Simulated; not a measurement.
Run report: B₂SiH₅, molecular dynamics (part 2 of 2)

Continued. System: B₂SiH₅, multiplicity 2. Method: UKS PBE/6-31G. One setting was made poor on purpose. It belongs to a series of runs on one base structure; here: dynamics from the start.

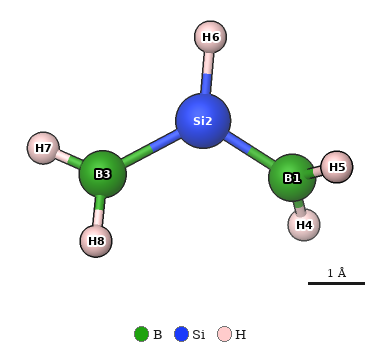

Figure 1. The geometry at step 28 of the log (ball-and-stick view, seen on its broad side; atoms are numbered from 1 in the order of the input).

Trajectory as extended XYZ, continued:
```
8
Properties=species:S:1:pos:R:3:forces:R:3 step=15 time_fs=30.0 energy=-9300.48696 temperature=658.9
B    -1.1623    0.7622   -1.1652    0.1111   0.1243   0.3273
Si    0.0590    0.4780    0.4779   -0.3664  -0.5358  -0.7300
B     1.1174   -1.2028    0.6811    0.2227  -0.3970   0.3341
H    -1.9242   -0.1231   -1.4705    0.1270  -0.1933   0.0423
H    -1.2347    1.7300   -1.8893    0.2034   0.0550   0.2593
H    -0.3619    1.2002    1.7295    0.0105   0.3346   0.1579
H     1.6526   -1.5243    1.7613   -0.3509   0.3160  -0.7981
H     1.2069   -1.9429   -0.2942    0.0425   0.2962   0.4072
8
Properties=species:S:1:pos:R:3:forces:R:3 step=16 time_fs=32.0 energy=-9300.41832 temperature=581.1
B    -1.1597    0.7543   -1.1648    0.0343   0.8685  -0.1942
Si    0.0667    0.4651    0.4830   -0.8338   0.1356  -0.6546
B     1.1053   -1.1788    0.6817   -0.1037  -0.5955  -1.2636
H    -1.9559   -0.0892   -1.4875    0.0981  -0.3483   0.1281
H    -1.2398    1.7379   -1.9366    0.3603  -0.5193   0.7949
H    -0.3402    1.2214    1.7387    0.0447   0.2167  -0.0745
H     1.5865   -1.4602    1.7297    0.2744  -0.2054   0.2192
H     1.1755   -1.8818   -0.3603    0.1257   0.4476   1.0446
8
Properties=species:S:1:pos:R:3:forces:R:3 step=17 time_fs=34.0 energy=-9300.30393 temperature=452.0
B    -1.1569    0.7494   -1.1651   -0.0857   0.8645  -0.2963
Si    0.0732    0.4523    0.4871   -1.3444   0.9069  -0.5637
B     1.0928   -1.1568    0.6779   -0.3178  -0.4912  -2.1114
H    -1.9840   -0.0685   -1.4997    0.1956  -0.3178   0.2385
H    -1.2311    1.7260   -1.9535    0.4232  -0.5249   0.8575
H    -0.3167    1.2509    1.7450    0.0872   0.0674  -0.3087
H     1.5306   -1.4038    1.7065    0.7975  -0.6376   1.1947
H     1.1487   -1.8033   -0.3865    0.2443   0.1327   0.9893
8
Properties=species:S:1:pos:R:3:forces:R:3 step=18 time_fs=36.0 energy=-9300.27491 temperature=396.1
B    -1.1544    0.7475   -1.1664   -0.1635   0.2374   0.0795
Si    0.0779    0.4407    0.4906   -1.8477   1.6932  -0.5463
B     1.0791   -1.1365    0.6665    0.2339  -0.5140  -0.5265
H    -2.0046   -0.0600   -1.5027    0.3262  -0.2037   0.3249
H    -1.2061    1.6939   -1.9376    0.3981   0.0078   0.4315
H    -0.2897    1.2831    1.7395    0.1052  -0.0375  -0.4221
H     1.5052   -1.3717    1.7290    0.5634  -0.5906   0.5299
H     1.1312   -1.7195   -0.3749    0.3845  -0.5927   0.1292
8
Properties=species:S:1:pos:R:3:forces:R:3 step=19 time_fs=38.0 energy=-9300.16067 temperature=270.0
B    -1.1525    0.7466   -1.1675   -0.1170  -0.6434   0.7845
Si    0.0801    0.4314    0.4932   -2.2682   2.3514  -0.6383
B     1.0662   -1.1180    0.6532    1.0163  -0.7072   1.8103
H    -2.0129   -0.0592   -1.4933    0.3558  -0.1143   0.3177
H    -1.1658    1.6620   -1.9051    0.3289   0.8125  -0.2749
H    -0.2586    1.3141    1.7179    0.0885  -0.0489  -0.3669
H     1.5013   -1.3621    1.7719    0.0867  -0.3529  -0.7024
H     1.1284   -1.6581   -0.3582    0.5091  -1.2973  -0.9299
8
Properties=species:S:1:pos:R:3:forces:R:3 step=20 time_fs=40.0 energy=-9300.12580 temperature=229.8
B    -1.1510    0.7433   -1.1658    0.0762  -0.7853   1.0664
Si    0.0792    0.4253    0.4950   -2.5257   2.7308  -0.8466
B     1.0569   -1.1019    0.6463    1.5729  -1.5380   1.9860
H    -2.0075   -0.0628   -1.4717    0.2236  -0.1007   0.1899
H    -1.1127    1.6611   -1.8830    0.2401   0.9492  -0.4943
H    -0.2240    1.3432    1.6820    0.0459   0.0465  -0.1608
H     1.5006   -1.3660    1.7880   -0.1092  -0.2181  -1.1743
H     1.1452   -1.6462   -0.3772    0.4761  -1.0844  -0.5663
8
Properties=species:S:1:pos:R:3:forces:R:3 step=21 time_fs=42.0 energy=-9300.20800 temperature=320.9
B    -1.1492    0.7372   -1.1602    0.4467   0.1231   0.6425
Si    0.0748    0.4230    0.4957   -2.5505   2.7385  -1.0799
B     1.0532   -1.0913    0.6465    1.8043  -2.4833   0.4772
H    -1.9935   -0.0703   -1.4427   -0.0122  -0.1456  -0.0141
H    -1.0502    1.6966   -1.8797    0.0374   0.0927   0.0151
H    -0.1875    1.3743    1.6399    0.0050   0.2004   0.1006
H     1.4958   -1.3782    1.7592    0.0183  -0.2410  -0.7705
H     1.1802   -1.6759   -0.4180    0.2509  -0.2848   0.6290
8
Properties=species:S:1:pos:R:3:forces:R:3 step=22 time_fs=44.0 energy=-9300.22645 temperature=358.8
B    -1.1458    0.7315   -1.1523    0.7611   0.9173   0.2085
Si    0.0669    0.4244    0.4948   -2.3132   2.4141  -1.1416
B     1.0559   -1.0894    0.6484    1.5319  -2.6255  -1.1263
H    -1.9799   -0.0834   -1.4141   -0.1548  -0.1185  -0.1883
H    -0.9859    1.7359   -1.8759   -0.2361  -0.7169   0.4647
H    -0.1507    1.4132    1.6014   -0.0017   0.2886   0.2591
H     1.4917   -1.3998    1.7006    0.4082  -0.4266   0.3170
H     1.2251   -1.7166   -0.4348    0.0047   0.2674   1.2070
8
Properties=species:S:1:pos:R:3:forces:R:3 step=23 time_fs=46.0 energy=-9300.28948 temperature=450.4
B    -1.1397    0.7290   -1.1437    0.7344   0.9476   0.0557
Si    0.0558    0.4291    0.4924   -1.8596   1.9343  -0.8926
B     1.0641   -1.0970    0.6463    1.0623  -2.0780  -1.6596
H    -1.9721   -0.1012   -1.3926   -0.0665   0.0805  -0.2610
H    -0.9304    1.7479   -1.8542   -0.4296  -0.9177   0.4914
H    -0.1137    1.4634    1.5726    0.0332   0.1955   0.2102
H     1.5032   -1.4379    1.6539    0.6650  -0.5151   1.1278
H     1.2703   -1.7473   -0.4053   -0.1392   0.3528   0.9281
8
Properties=species:S:1:pos:R:3:forces:R:3 step=24 time_fs=48.0 energy=-9300.43819 temperature=621.2
B    -1.1309    0.7300   -1.1348    0.3954   0.2802   0.2130
Si    0.0420    0.4365    0.4888   -1.2679   1.4223  -0.4140
B     1.0762   -1.1121    0.6382    0.9013  -1.3364  -0.1039
H    -1.9669   -0.1159   -1.3810    0.1296   0.3250  -0.2590
H    -0.8911    1.7246   -1.8136   -0.4467  -0.4444   0.0903
H    -0.0753    1.5213    1.5518    0.0804  -0.0503   0.0183
H     1.5403   -1.4959    1.6503    0.3018  -0.1043   0.6038
H     1.3105   -1.7646   -0.3401   -0.0939  -0.0921  -0.1486
8
Properties=species:S:1:pos:R:3:forces:R:3 step=25 time_fs=50.0 energy=-9300.42613 temperature=629.3
B    -1.1207    0.7319   -1.1251   -0.0459  -0.7055   0.6056
Si    0.0264    0.4460    0.4845   -0.6022   0.8680   0.0939
B     1.0915   -1.1320    0.6297    0.7541  -0.5049   1.9212
H    -1.9567   -0.1182   -1.3793    0.2140   0.4013  -0.2457
H    -0.8687    1.6842   -1.7692   -0.2727   0.5263  -0.5943
H    -0.0335    1.5776    1.5316    0.1081  -0.3003  -0.1634
H     1.5892   -1.5583    1.6699   -0.2308   0.4501  -0.2606
H     1.3472   -1.7855   -0.2803    0.0753  -0.7349  -1.3568
8
Properties=species:S:1:pos:R:3:forces:R:3 step=26 time_fs=52.0 energy=-9300.40304 temperature=613.9
B    -1.1106    0.7313   -1.1131   -0.2404  -0.9654   0.6252
Si    0.0099    0.4566    0.4804    0.0702   0.2743   0.5095
B     1.1096   -1.1539    0.6280    0.6749  -0.3916   1.9976
H    -1.9382   -0.1052   -1.3870    0.0769   0.2101  -0.2655
H    -0.8567    1.6638   -1.7475   -0.1468   1.0305  -0.9006
H     0.0126    1.6227    1.5050    0.1096  -0.4262  -0.2361
H     1.6295   -1.6037    1.6795   -0.4714   0.7255  -0.5883
H     1.3871   -1.8348   -0.2722   -0.0730  -0.4572  -1.1418
8
Properties=species:S:1:pos:R:3:forces:R:3 step=27 time_fs=54.0 energy=-9300.44736 temperature=660.8
B    -1.1012    0.7273   -1.0989   -0.0805   0.0741  -0.1993
Si   -0.0066    0.4677    0.4769    0.7044  -0.3527   0.8105
B     1.1303   -1.1772    0.6335    0.5416  -0.6814   0.5661
H    -1.9167   -0.0840   -1.4049   -0.1818  -0.1302  -0.3129
H    -0.8503    1.6828   -1.7602   -0.2752   0.3666  -0.3515
H     0.0632    1.6517    1.4691    0.0999  -0.3805  -0.1771
H     1.6520   -1.6215    1.6666   -0.3609   0.6590  -0.3201
H     1.4244   -1.9019   -0.3079   -0.4475   0.4450  -0.0157
8
Properties=species:S:1:pos:R:3:forces:R:3 step=28 time_fs=56.0 energy=-9300.37717 temperature=588.6
B    -1.0921    0.7235   -1.0853   -0.1338   1.0596  -1.2301
Si   -0.0222    0.4784    0.4746    1.2504  -0.9952   1.0035
B     1.1530   -1.2032    0.6410   -0.0171  -0.4147  -0.9624
H    -1.9020   -0.0676   -1.4350   -0.2420  -0.2868  -0.2787
H    -0.8544    1.7160   -1.7864   -0.3866  -0.4380   0.3333
H     0.1179    1.6662    1.4263    0.1003  -0.1863  -0.0131
H     1.6607   -1.6141    1.6414    0.0523   0.3133   0.4459
H     1.4447   -1.9523   -0.3444   -0.6235   0.9482   0.7015
8
Properties=species:S:1:pos:R:3:forces:R:3 step=29 time_fs=58.0 energy=-9300.29392 temperature=499.9
B    -1.0834    0.7235   -1.0760   -0.6286   1.1860  -1.9798
Si   -0.0363    0.4878    0.4736    1.6462  -1.5531   1.1170
B     1.1758   -1.2308    0.6452   -0.6930   0.2532  -1.6974
H    -1.8965   -0.0622   -1.4760    0.0207  -0.1374  -0.0752
H    -0.8733    1.7326   -1.8000   -0.3348  -0.6892   0.6279
H     0.1768    1.6737    1.3827    0.1171   0.0521   0.1723
H     1.6714   -1.5946    1.6331    0.4197   0.0077   1.0595
H     1.4412   -1.9666   -0.3543   -0.5473   0.8807   0.7757
8
Properties=species:S:1:pos:R:3:forces:R:3 step=30 time_fs=60.0 energy=-9300.30749 temperature=504.6
B    -1.0770    0.7277   -1.0737   -1.1796   0.6665  -2.1865
Si   -0.0481    0.4951    0.4741    1.8763  -1.8702   1.1937
B     1.1963   -1.2576    0.6433   -0.9411   1.0043  -0.5620
H    -1.8902   -0.0621   -1.5201    0.3133   0.0457   0.1791
H    -0.9052    1.7229   -1.7896   -0.1640  -0.3288   0.4603
H     0.2406    1.6833    1.3454    0.1202   0.1676   0.2549
H     1.6984   -1.5747    1.6655    0.2394   0.0735   0.5324
H     1.4166   -1.9471   -0.3343   -0.2644   0.2415   0.1280
8
Properties=species:S:1:pos:R:3:forces:R:3 step=31 time_fs=62.0 energy=-9300.23683 temperature=426.9
B    -1.0747    0.7344   -1.0793   -1.4141  -0.1786  -1.6977
Si   -0.0574    0.4999    0.4763    1.9888  -1.8724   1.2388
B     1.2135   -1.2811    0.6393   -0.9539   1.9405   1.5896
H    -1.8718   -0.0601   -1.5576    0.3699   0.0261   0.3057
H    -0.9437    1.7004   -1.7615    0.0441   0.5431  -0.0921
H     0.3094    1.6993    1.3177    0.0608   0.0692   0.1774
H     1.7347   -1.5519    1.7185   -0.1739   0.1940  -0.5170
H     1.3817   -1.9183   -0.3094    0.0783  -0.7219  -1.0047
8
Properties=species:S:1:pos:R:3:forces:R:3 step=32 time_fs=64.0 energy=-9300.16243 temperature=351.2
B    -1.0774    0.7404   -1.0909   -1.1853  -0.6305  -0.9753
Si   -0.0640    0.5021    0.4802    2.0339  -1.6599   1.2030
B     1.2274   -1.2977    0.6410   -0.9099   2.1812   2.0734
H    -1.8390   -0.0572   -1.5836    0.1588  -0.2194   0.2222
H    -0.9807    1.6987   -1.7367    0.1508   1.2162  -0.5072
H     0.3810    1.7181    1.2966   -0.0652  -0.1530   0.0144
H     1.7646   -1.5214    1.7520   -0.3427   0.1234  -1.0496
H     1.3496   -1.9169   -0.3228    0.1595  -0.8579  -0.9810
8
Properties=species:S:1:pos:R:3:forces:R:3 step=33 time_fs=66.0 energy=-9300.21802 temperature=407.0
B    -1.0844    0.7443   -1.1062   -0.6434   0.1224  -0.7567
Si   -0.0679    0.5020    0.4858    2.0185  -1.4208   1.0383
B     1.2382   -1.3067    0.6502   -1.0363   1.6056   0.4405
H    -1.8000   -0.0627   -1.6013   -0.1466  -0.5185  -0.0037
H    -1.0122    1.7436   -1.7312    0.0893   0.7070  -0.1852
H     0.4506    1.7311    1.2759   -0.2043  -0.3369  -0.1165
H     1.7816   -1.4860    1.7454   -0.1650  -0.0735  -0.8036
H     1.3234   -1.9486   -0.3740    0.0879  -0.0854   0.3868
8
Properties=species:S:1:pos:R:3:forces:R:3 step=34 time_fs=68.0 energy=-9300.20251 temperature=402.6
B    -1.0938    0.7486   -1.1243   -0.2598   1.0708  -0.7905
Si   -0.0690    0.5000    0.4929    1.9101  -1.2869   0.7230
B     1.2453   -1.3099    0.6610   -1.5118   1.2520  -1.3798
H    -1.7662   -0.0881   -1.6192   -0.2181  -0.5071  -0.1259
H    -1.0405    1.8161   -1.7327   -0.0171  -0.3270   0.3314
H     0.5129    1.7313    1.2506   -0.2940  -0.3817  -0.1485
H     1.7923   -1.4531    1.7079    0.3085  -0.2887   0.0741
H     1.3004   -1.9837   -0.4108    0.0822   0.4686   1.3162
8
Properties=species:S:1:pos:R:3:forces:R:3 step=35 time_fs=70.0 energy=-9300.19952 temperature=416.2
B    -1.1042    0.7567   -1.1453   -0.2001   1.1249  -0.6800
Si   -0.0675    0.4962    0.5010    1.6844  -1.2921   0.2760
B     1.2470   -1.3087    0.6670   -1.8831   1.2566  -2.0723
H    -1.7407   -0.1332   -1.6422    0.0197  -0.0466  -0.0190
H    -1.0696    1.8766   -1.7216   -0.0909  -0.9228   0.4957
H     0.5644    1.7169    1.2193   -0.2956  -0.2643  -0.0729
H     1.8150   -1.4311    1.6730    0.6666  -0.3742   0.7352
H     1.2804   -2.0012   -0.3972    0.0990   0.5185   1.3375
8
Properties=species:S:1:pos:R:3:forces:R:3 step=36 time_fs=72.0 energy=-9300.30877 temperature=542.4
B    -1.1154    0.7690   -1.1690   -0.1712   0.4132  -0.2389
Si   -0.0637    0.4906    0.5096    1.3585  -1.3944  -0.2465
B     1.2421   -1.3030    0.6655   -1.5185   1.5890  -0.6989
H    -1.7141   -0.1805   -1.6660    0.2546   0.4903   0.1222
H    -1.1025    1.9020   -1.6913   -0.1344  -0.8319   0.2906
H     0.6049    1.6921    1.1851   -0.2077  -0.0238   0.0777
H     1.8634   -1.4233    1.6660    0.3302  -0.2403   0.2519
H     1.2640   -1.9988   -0.3322    0.0885  -0.0020   0.4419
8
Properties=species:S:1:pos:R:3:forces:R:3 step=37 time_fs=74.0 energy=-9300.31742 temperature=571.0
B    -1.1272    0.7829   -1.1937    0.0431  -0.6848   0.5615
Si   -0.0579    0.4830    0.5179    1.0074  -1.4766  -0.7437
B     1.2316   -1.2916    0.6616   -0.7966   2.2218   1.4920
H    -1.6775   -0.2093   -1.6853    0.2724   0.7224   0.1161
H    -1.1408    1.8957   -1.6496   -0.1736  -0.0544  -0.1634
H     0.6378    1.6663    1.1535   -0.0842   0.2306   0.2318
H     1.9250   -1.4247    1.6687   -0.3052  -0.0104  -0.5389
H     1.2509   -1.9965   -0.2496    0.0366  -0.9486  -0.9552
8
Properties=species:S:1:pos:R:3:forces:R:3 step=38 time_fs=76.0 energy=-9300.30363 temperature=574.0
B    -1.1391    0.7944   -1.2166    0.4587  -1.4407   1.4157
Si   -0.0508    0.4733    0.5252    0.7286  -1.3583  -1.0973
B     1.2182   -1.2721    0.6630   -0.2815   1.8811   1.8183
H    -1.6302   -0.2106   -1.7004    0.0648   0.4934  -0.0831
H    -1.1861    1.8873   -1.6138   -0.2299   0.8372  -0.5428
H     0.6677    1.6490    1.1306   -0.0277   0.3435   0.2992
H     1.9753   -1.4265    1.6507   -0.6404   0.1881  -0.7731
H     1.2391   -2.0306   -0.2030   -0.0727  -0.9443  -1.0369
8
Properties=species:S:1:pos:R:3:forces:R:3 step=39 time_fs=78.0 energy=-9300.36813 temperature=648.5
B    -1.1494    0.8008   -1.2346    0.8834  -0.7047   1.8471
Si   -0.0425    0.4617    0.5311    0.5562  -0.9450  -1.2637
B     1.2037   -1.2456    0.6709   -0.1210   0.3449   0.3400
H    -1.5800   -0.1929   -1.7187   -0.2489  -0.1055  -0.4176
H    -1.2407    1.9110   -1.5986   -0.2248   0.6093  -0.4339
H     0.6967    1.6449    1.1190   -0.1034   0.2402   0.2447
H     2.0015   -1.4211    1.6028   -0.5274   0.2989  -0.4236
H     1.2244   -2.1013   -0.1959   -0.2140   0.2620   0.1069
8
Properties=species:S:1:pos:R:3:forces:R:3 step=40 time_fs=80.0 energy=-9300.32668 temperature=617.9
B    -1.1566    0.8048   -1.2461    0.9640   0.5736   1.8014
Si   -0.0334    0.4487    0.5353    0.4237  -0.3398  -1.3123
B     1.1886   -1.2177    0.6800   -0.3293  -0.8416  -0.9980
H    -1.5389   -0.1791   -1.7533   -0.3790  -0.4503  -0.5928
H    -1.3043    1.9583   -1.6000   -0.0809  -0.4014  -0.0619
H     0.7221    1.6499    1.1167   -0.2624   0.0138   0.1251
H     2.0076   -1.4041    1.5381   -0.0197   0.3034   0.2797
H     1.2013   -2.1626   -0.1847   -0.3165   1.1424   0.7588
```

This output came from the following input.

The input:
```yaml
crystal:
  periodic: [false, false, false]
  atoms:
    - { symbol: B, position_ang: [-1.151805, 0.813503, -1.129581] }
    - { symbol: Si, position_ang: [0.028742, 0.437351, 0.437368] }
    - { symbol: B, position_ang: [1.123825, -1.205736, 0.739998] }
    - { symbol: H, position_ang: [-1.291817, -0.017468, -1.989686] }
    - { symbol: H, position_ang: [-1.7254, 1.867523, -1.225298] }
    - { symbol: H, position_ang: [0.103754, 1.515957, 1.511044] }
    - { symbol: H, position_ang: [1.841237, -1.295004, 1.702531] }
    - { symbol: H, position_ang: [1.071463, -2.116127, -0.046376] }
magnetization:
  spin_polarized: true
  initial_magnetization: 1
basis:
  gaussian: { orbitals: "6-31G" }
hamiltonian:
  xc: pbe
md:
  timestep: 2.0
  n_steps: 40
  ensemble: nvt_nose_hoover
  temperature: 1000.0
  initial_velocities: maxwell_boltzmann
  seed: 920456
```

Launched with:
```bash
dft run input.yaml --threads 1 --pin off --max-ram 2048MiB --backend cpu --events-out ev --progress --plain --runs-dir out
```

Key numbers:

- outcome: finished
- mean temperature over the second half: 497 K
- trajectory: 40 steps, 80 fs
- ensemble: nvt_nose_hoover
- temperature in the input: 1000.0 K
- time step: 2.0 fs
- potential energy (last step): −9300.3267 eV
- mean-field energy (last step): −9300.3267 eV
- ⟨S²⟩ (last step): 0.753
- largest force (length of the vector) (last step): 2.122 eV/Å
- hardware: 1 thread of Arm Neoverse N1, 24 GiB of memory available, shared host
- wall time: 2.1 min
- peak memory: 0.1 GiB

A deliberately poor setting: time step. So short a trajectory is not equilibrated. The mean temperature stays far from the 1000 K of the thermostat over the second half: the run isn't equilibrated.
